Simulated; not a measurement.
# Electronic density of states of amorphous Bi₆.₂O₆₅.₆Te₂₈.₁

Amorphous Bi₆.₂O₆₅.₆Te₂₈.₁. The cell has 96 atoms. It was melted and quenched with a machine-learned potential, then relaxed with the functional used here. A revPBE calculation by the program (a plane-wave cutoff of 420 eV and the Γ point alone). The curves show what each element contributes.

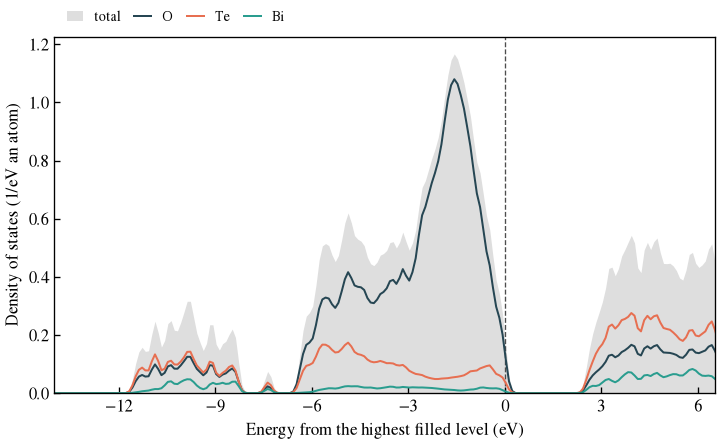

Filled and empty levels are 2.6 eV apart. Only the Γ point was run; other k-points may narrow this a little. The uppermost 1.5 eV of filled states are mostly O p (about 85 %). In the first eV above the gap, Te p has the largest share (about 50 %). revPBE as a rule gives too small a gap. Spin–orbit coupling is left out. This cell is one sample of the disorder; single levels at the edges of the gap, and with them its width, differ from sample to sample.

The run (SCF and DOS, revPBE, Bi2Te9O21, 96 atoms, k-mesh 1×1×1, cutoff 420 eV) took 42 s on 4 threads of Arm Neoverse V2, shared host.
